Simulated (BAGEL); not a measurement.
# doublet C3H6Al at 4 levels

Wanted: a comparison of 4 runs (UHF/STO-3G, UHF/3-21G, ROHF/6-31G*, ROHF/cc-pVDZ) of doublet C3H6Al. 

The calculation is run with BAGEL 1.2.2.

1 further run of the same task is left out (it didn't finish).

## Step 1: The molecule

C3H6Al: 10 atoms, total charge 0, spin state doublet. SMILES of the parent species: `[AlH3-][C]1=CC1`. Geometry: a GFN2-xTB relaxation, a rough one for these elements and not checked as a minimum. That shape belongs to the parent species and isn't relaxed for this state.

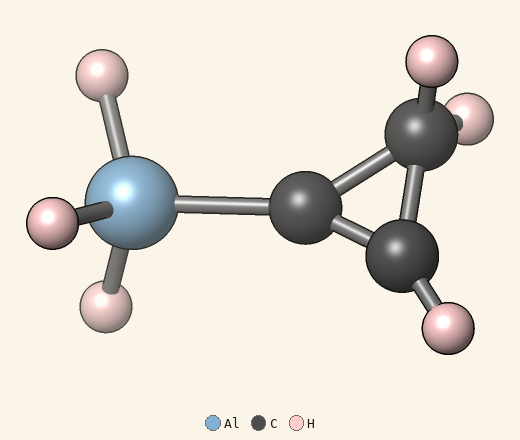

Viewed from a chosen angle; aluminium light blue, carbon dark grey, hydrogen pink.

## Step 2: A single-point energy at UHF/STO-3G (density fitting with qzvpp-jkfit) (run 1)

calc.json reads:

```json
{ "bagel" : [

{
  "title" : "molecule",
  "basis" : "sto-3g",
  "df_basis" : "qzvpp-jkfit",
  "angstrom" : "true",
  "geometry" : [
    { "atom" : "Al", "xyz" : [      -1.091110,       1.158810,      -0.837160 ] },
    { "atom" : "C", "xyz" : [      -0.030720,      -0.278840,       0.125260 ] },
    { "atom" : "C", "xyz" : [       0.148950,      -1.443670,       0.707130 ] },
    { "atom" : "C", "xyz" : [       1.375260,      -0.628780,       0.672720 ] },
    { "atom" : "H", "xyz" : [      -1.659470,       0.550000,      -2.223940 ] },
    { "atom" : "H", "xyz" : [      -2.320090,       1.623360,       0.106490 ] },
    { "atom" : "H", "xyz" : [      -0.126370,       2.415960,      -1.139820 ] },
    { "atom" : "H", "xyz" : [      -0.215500,      -2.391790,       1.037480 ] },
    { "atom" : "H", "xyz" : [       1.739100,      -0.136830,       1.576080 ] },
    { "atom" : "H", "xyz" : [       2.179960,      -0.868220,      -0.024240 ] }
  ]
},

{ "title" : "uhf", "nopen" : 1 },

{ "title" : "print", "file" : "orbitals.molden", "orbitals" : "true" }

]}
```

Command:

```
$ BAGEL_NUM_THREADS=1 BAGEL calc.json > calc.out
```

Log:

```text
* using 1 threads per process

  ===============================================================
  ===============================================================

  *** Geometry ***

  { "atom" : "Al", "xyz" : [     -2.061899,      2.189834,     -1.582003 ] },
  { "atom" : "C", "xyz" : [     -0.058052,     -0.526931,      0.236707 ] },
  { "atom" : "C", "xyz" : [      0.281475,     -2.728141,      1.336282 ] },
  { "atom" : "C", "xyz" : [      2.598865,     -1.188222,      1.271257 ] },
  { "atom" : "H", "xyz" : [     -3.135944,      1.039349,     -4.202638 ] },
  { "atom" : "H", "xyz" : [     -4.384335,      3.067706,      0.201237 ] },
  { "atom" : "H", "xyz" : [     -0.238805,      4.565503,     -2.153948 ] },
  { "atom" : "H", "xyz" : [     -0.407236,     -4.519828,      1.960553 ] },
  { "atom" : "H", "xyz" : [      3.286423,     -0.258571,      2.978360 ] },
  { "atom" : "H", "xyz" : [      4.119527,     -1.640698,     -0.045807 ] },

  Number of auxiliary basis functions:      461

  Since a DF basis is specified, we compute 2- and 3-index integrals:
    o Being stored without compression. Storage requirement is 0.003 GB

  Number of basis functions:       30
  Number of electrons      :       37

    * METHOD: MOLECULE                             0.15

  *** Open-shell HF ***

  === Nuclear Repulsion ===
   129.9444129463

      * DIIS with orbital gradients will be used.

  === UHF iteration (sto-3g) ===
      0       -354.36663647          0.02480215           0.03
      1       -354.43551862          0.00657792           0.03
      2       -354.44195154          0.00260586           0.03
      3       -354.44380729          0.00153643           0.03
      4       -354.44458847          0.00087459           0.03
      5       -354.44512043          0.00033394           0.03
      6       -354.44519615          0.00010988           0.03
      7       -354.44520346          0.00004295           0.03
      8       -354.44520465          0.00001277           0.03
      9       -354.44520489          0.00000506           0.03
     10       -354.44520493          0.00000255           0.03
     11       -354.44520494          0.00000149           0.03
     12       -354.44520495          0.00000135           0.03
     13       -354.44520495          0.00000132           0.03
     14       -354.44520495          0.00000127           0.03
     15       -354.44520496          0.00000119           0.03
     16       -354.44520497          0.00000097           0.03
     17       -354.44520498          0.00000063           0.03
     18       -354.44520498          0.00000039           0.03
     19       -354.44520498          0.00000020           0.03
     20       -354.44520498          0.00000012           0.03
     21       -354.44520498          0.00000008           0.03
     22       -354.44520498          0.00000005           0.03
     23       -354.44520498          0.00000004           0.03
     24       -354.44520498          0.00000004           0.03
     25       -354.44520498          0.00000004           0.03
     26       -354.44520498          0.00000003           0.03
     27       -354.44520498          0.00000003           0.03
     28       -354.44520498          0.00000002           0.03
     29       -354.44520498          0.00000001           0.03
    * SCF iteration converged.

    * S^2 (UHF) is 0.7622

    * Permanent dipole moment:
           (   -1.597382,     2.375348,    -1.540850) a.u.

    * METHOD: UHF                                  0.96

    * METHOD: PRINT                                0.00

  ===============================================================
```

Run time: 1.2 s. Hardware: 1 thread of Arm Neoverse V1, shared host.

## Step 3: A single-point energy at UHF/3-21G (density fitting with qzvpp-jkfit) (run 2)

input.json reads:

```json
{ "bagel": [

{
  "title": "molecule",
  "basis": "3-21g",
  "df_basis": "qzvpp-jkfit",
  "angstrom": true,
  "geometry": [
    { "atom": "Al", "xyz": [      -1.091110,       1.158810,      -0.837160 ] },
    { "atom": "C", "xyz": [      -0.030720,      -0.278840,       0.125260 ] },
    { "atom": "C", "xyz": [       0.148950,      -1.443670,       0.707130 ] },
    { "atom": "C", "xyz": [       1.375260,      -0.628780,       0.672720 ] },
    { "atom": "H", "xyz": [      -1.659470,       0.550000,      -2.223940 ] },
    { "atom": "H", "xyz": [      -2.320090,       1.623360,       0.106490 ] },
    { "atom": "H", "xyz": [      -0.126370,       2.415960,      -1.139820 ] },
    { "atom": "H", "xyz": [      -0.215500,      -2.391790,       1.037480 ] },
    { "atom": "H", "xyz": [       1.739100,      -0.136830,       1.576080 ] },
    { "atom": "H", "xyz": [       2.179960,      -0.868220,      -0.024240 ] }
  ]
},

{
  "title": "uhf",
  "nopen": 1
},

{
  "title": "print",
  "file": "orbitals.molden",
  "orbitals": true
}

]}
```

Command:

```
$ BAGEL_NUM_THREADS=1 BAGEL input.json > input.out
```

Log:

```text
* using 1 threads per process

  ===============================================================
  ===============================================================

  *** Geometry ***

  { "atom" : "Al", "xyz" : [     -2.061899,      2.189834,     -1.582003 ] },
  { "atom" : "C", "xyz" : [     -0.058052,     -0.526931,      0.236707 ] },
  { "atom" : "C", "xyz" : [      0.281475,     -2.728141,      1.336282 ] },
  { "atom" : "C", "xyz" : [      2.598865,     -1.188222,      1.271257 ] },
  { "atom" : "H", "xyz" : [     -3.135944,      1.039349,     -4.202638 ] },
  { "atom" : "H", "xyz" : [     -4.384335,      3.067706,      0.201237 ] },
  { "atom" : "H", "xyz" : [     -0.238805,      4.565503,     -2.153948 ] },
  { "atom" : "H", "xyz" : [     -0.407236,     -4.519828,      1.960553 ] },
  { "atom" : "H", "xyz" : [      3.286423,     -0.258571,      2.978360 ] },
  { "atom" : "H", "xyz" : [      4.119527,     -1.640698,     -0.045807 ] },

  Number of auxiliary basis functions:      461

  Since a DF basis is specified, we compute 2- and 3-index integrals:
    o Being stored without compression. Storage requirement is 0.010 GB

  Number of basis functions:       52
  Number of electrons      :       37

    * METHOD: MOLECULE                             0.16

  *** Open-shell HF ***

  === Nuclear Repulsion ===
   129.9444129463

      * DIIS with orbital gradients will be used.

  === UHF iteration (3-21g) ===
      0       -356.71977301          0.02683891           0.06
      1       -356.78244640          0.00881310           0.06
      2       -356.79085139          0.00388815           0.06
      3       -356.79321741          0.00220351           0.06
      4       -356.79466703          0.00096859           0.05
      5       -356.79523970          0.00037462           0.05
      6       -356.79531858          0.00020922           0.06
      7       -356.79535511          0.00012242           0.06
      8       -356.79537591          0.00002710           0.06
      9       -356.79537715          0.00000873           0.06
     10       -356.79537730          0.00000519           0.06
     11       -356.79537738          0.00000291           0.05
     12       -356.79537741          0.00000218           0.06
     13       -356.79537743          0.00000152           0.05
     14       -356.79537744          0.00000113           0.05
     15       -356.79537744          0.00000095           0.05
     16       -356.79537744          0.00000083           0.05
     17       -356.79537744          0.00000063           0.05
     18       -356.79537744          0.00000032           0.05
     19       -356.79537744          0.00000020           0.05
     20       -356.79537744          0.00000014           0.05
     21       -356.79537744          0.00000006           0.05
     22       -356.79537744          0.00000003           0.05
     23       -356.79537744          0.00000002           0.06
     24       -356.79537744          0.00000001           0.06
     25       -356.79537744          0.00000001           0.06
    * SCF iteration converged.

    * S^2 (UHF) is 0.7608

    * Permanent dipole moment:
           (   -1.870813,     2.690555,    -1.758765) a.u.

    * METHOD: UHF                                  1.52

    * METHOD: PRINT                                0.01

  ===============================================================
```

It took 1.8 s on 1 thread of Arm Neoverse V1, shared host.

## Step 4: The energy at ROHF/6-31G(d) (density fitting with qzvpp-jkfit, spherical functions) (run 3)

Changes to calc.json since step 2:

```diff
@@ -4,5 +4,5 @@
   "title" : "molecule",
-  "basis" : "sto-3g",
+  "basis" : "6-31gs.json",
   "df_basis" : "qzvpp-jkfit",
-  "angstrom" : "true",
+  "angstrom" : true,
   "geometry" : [
@@ -21,5 +21,5 @@
 
-{ "title" : "uhf", "nopen" : 1 },
+{ "title" : "rohf", "nopen" : 1 },
 
-{ "title" : "print", "file" : "orbitals.molden", "orbitals" : "true" }
+{ "title" : "print", "file" : "orbitals.molden", "orbitals" : true }
```

The basis set 6-31G* is read from a file made from the Basis Set Exchange's data (not shown).

Command:

```
$ BAGEL_NUM_THREADS=1 BAGEL calc.json > calc.out
```

Log:

```text
* using 1 threads per process

  ===============================================================
  ===============================================================

  *** Geometry ***

  { "atom" : "Al", "xyz" : [     -2.061899,      2.189834,     -1.582003 ] },
  { "atom" : "C", "xyz" : [     -0.058052,     -0.526931,      0.236707 ] },
  { "atom" : "C", "xyz" : [      0.281475,     -2.728141,      1.336282 ] },
  { "atom" : "C", "xyz" : [      2.598865,     -1.188222,      1.271257 ] },
  { "atom" : "H", "xyz" : [     -3.135944,      1.039349,     -4.202638 ] },
  { "atom" : "H", "xyz" : [     -4.384335,      3.067706,      0.201237 ] },
  { "atom" : "H", "xyz" : [     -0.238805,      4.565503,     -2.153948 ] },
  { "atom" : "H", "xyz" : [     -0.407236,     -4.519828,      1.960553 ] },
  { "atom" : "H", "xyz" : [      3.286423,     -0.258571,      2.978360 ] },
  { "atom" : "H", "xyz" : [      4.119527,     -1.640698,     -0.045807 ] },

  Number of auxiliary basis functions:      461

  Since a DF basis is specified, we compute 2- and 3-index integrals:
    o Being stored without compression. Storage requirement is 0.019 GB

  Number of basis functions:       72
  Number of electrons      :       37

    * METHOD: MOLECULE                             0.21

  *** Open-shell HF ***

  === Nuclear Repulsion ===
   129.9444129463

      * DIIS with orbital gradients will be used.

  === ROHF iteration (6-31gs.json) ===
      0       -358.69131648          0.02405443           0.08
      1       -358.76749245          0.00889553           0.08
      2       -358.77952438          0.00396830           0.08
      3       -358.78307335          0.00214928           0.08
      4       -358.78516201          0.00084381           0.08
      5       -358.78571220          0.00030020           0.08
      6       -358.78582213          0.00014272           0.08
      7       -358.78584446          0.00009384           0.08
      8       -358.78585286          0.00003187           0.08
      9       -358.78585456          0.00001062           0.08
     10       -358.78585554          0.00000475           0.08
     11       -358.78585522          0.00000133           0.08
     12       -358.78585531          0.00000084           0.08
     13       -358.78585532          0.00000057           0.08
     14       -358.78585534          0.00000045           0.08
     15       -358.78585535          0.00000028           0.08
     16       -358.78585535          0.00000013           0.08
     17       -358.78585536          0.00000004           0.08
     18       -358.78585535          0.00000002           0.08
     19       -358.78585535          0.00000001           0.08
    * SCF iteration converged.

    * S^2 (ROHF) is 0.7500

    * Permanent dipole moment:
           (   -1.867500,     2.715164,    -1.768870) a.u.

    * METHOD: ROHF                                 1.78

    * METHOD: PRINT                                0.01

  ===============================================================
```

It took 2.1 s on 1 thread of Arm Neoverse V1, shared host; peak memory 0.099 GiB.

## Step 5: A single-point energy at ROHF/cc-pVDZ (density fitting with qzvpp-jkfit) (run 4)

input.json reads:

```json
{ "bagel" : [

{
  "title" : "molecule",
  "basis" : "cc-pvdz.json",
  "df_basis" : "qzvpp-jkfit",
  "angstrom" : true,
  "geometry" : [
    { "atom" : "Al", "xyz" : [      -1.091110,       1.158810,      -0.837160 ] },
    { "atom" : "C", "xyz" : [      -0.030720,      -0.278840,       0.125260 ] },
    { "atom" : "C", "xyz" : [       0.148950,      -1.443670,       0.707130 ] },
    { "atom" : "C", "xyz" : [       1.375260,      -0.628780,       0.672720 ] },
    { "atom" : "H", "xyz" : [      -1.659470,       0.550000,      -2.223940 ] },
    { "atom" : "H", "xyz" : [      -2.320090,       1.623360,       0.106490 ] },
    { "atom" : "H", "xyz" : [      -0.126370,       2.415960,      -1.139820 ] },
    { "atom" : "H", "xyz" : [      -0.215500,      -2.391790,       1.037480 ] },
    { "atom" : "H", "xyz" : [       1.739100,      -0.136830,       1.576080 ] },
    { "atom" : "H", "xyz" : [       2.179960,      -0.868220,      -0.024240 ] }
  ]
},

{ "title" : "rohf", "nopen" : 1 },

{ "title" : "print", "file" : "orbitals.molden", "orbitals" : true }

]}
```

The basis set cc-pVDZ is read from a file made from the Basis Set Exchange's data (not shown).

Command:

```
$ BAGEL_NUM_THREADS=1 BAGEL input.json > input.out
```

Log:

```text
* using 1 threads per process

  ===============================================================
  ===============================================================

  *** Geometry ***

  { "atom" : "Al", "xyz" : [     -2.061899,      2.189834,     -1.582003 ] },
  { "atom" : "C", "xyz" : [     -0.058052,     -0.526931,      0.236707 ] },
  { "atom" : "C", "xyz" : [      0.281475,     -2.728141,      1.336282 ] },
  { "atom" : "C", "xyz" : [      2.598865,     -1.188222,      1.271257 ] },
  { "atom" : "H", "xyz" : [     -3.135944,      1.039349,     -4.202638 ] },
  { "atom" : "H", "xyz" : [     -4.384335,      3.067706,      0.201237 ] },
  { "atom" : "H", "xyz" : [     -0.238805,      4.565503,     -2.153948 ] },
  { "atom" : "H", "xyz" : [     -0.407236,     -4.519828,      1.960553 ] },
  { "atom" : "H", "xyz" : [      3.286423,     -0.258571,      2.978360 ] },
  { "atom" : "H", "xyz" : [      4.119527,     -1.640698,     -0.045807 ] },

  Number of auxiliary basis functions:      461

  Since a DF basis is specified, we compute 2- and 3-index integrals:
    o Being stored without compression. Storage requirement is 0.030 GB

  Number of basis functions:       90
  Number of electrons      :       37

    * METHOD: MOLECULE                             0.23

  *** Open-shell HF ***

  === Nuclear Repulsion ===
   129.9444129463

      * DIIS with orbital gradients will be used.

  === ROHF iteration (cc-pvdz.json) ===
      0       -358.69426027          0.01965340           0.11
      1       -358.78289751          0.00906646           0.11
      2       -358.79878441          0.00407409           0.11
      3       -358.80379437          0.00207321           0.11
      4       -358.80718560          0.00087316           0.11
      5       -358.80809698          0.00023016           0.11
      6       -358.80825664          0.00011368           0.11
      7       -358.80827298          0.00008128           0.11
      8       -358.80827888          0.00003325           0.11
      9       -358.80828165          0.00001408           0.11
     10       -358.80828306          0.00000490           0.11
     11       -358.80828325          0.00000194           0.11
     12       -358.80828337          0.00000108           0.11
     13       -358.80828334          0.00000047           0.11
     14       -358.80828327          0.00000036           0.11
     15       -358.80828325          0.00000028           0.11
     16       -358.80828325          0.00000017           0.11
     17       -358.80828325          0.00000004           0.11
     18       -358.80828325          0.00000002           0.11
     19       -358.80828325          0.00000001           0.11
     20       -358.80828325          0.00000001           0.11
    * SCF iteration converged.

    * S^2 (ROHF) is 0.7500

    * Permanent dipole moment:
           (   -1.838997,     2.667768,    -1.739026) a.u.

    * METHOD: ROHF                                 2.43

    * METHOD: PRINT                                0.02

  ===============================================================
```

Run time: 2.8 s. Hardware: 1 thread of Arm Neoverse V1, shared host; peak memory 0.12 GiB.

## Step 6: The series

| run | level | energy (Eh) | dipole moment (D) | ⟨S²⟩ | wall time |
| --- | --- | --- | --- | --- | --- |
| 1 | UHF/STO-3G (density fitting with qzvpp-jkfit) | -354.445205 | 8.26 | 0.762 | 1.2 s |
| 2 | UHF/3-21G (density fitting with qzvpp-jkfit) | -356.795377 | 9.45 | 0.761 | 1.8 s |
| 3 | ROHF/6-31G* (density fitting with qzvpp-jkfit, spherical functions) | -358.785855 | 9.51 | 0.750 | 2.1 s |
| 4 | ROHF/cc-pVDZ (density fitting with qzvpp-jkfit) | -358.808283 | 9.35 | 0.750 | 2.8 s |

## Step 7: What came out

| quantity | value |
| --- | --- |
| run 4: total energy | -358.80828 Eh |
| run 4: dipole moment | 9.35 D |
| run 4: ⟨S²⟩ | 0.750 |

**Reading.** The dipole moment (its size) runs from 8.26 D (UHF/STO-3G) to 9.51 D (ROHF/6-31G*). The two ends differ in method and basis. In run 1 the basis is minimal, so the values are rough. All runs together took 8 s, the longest 2.8 s.
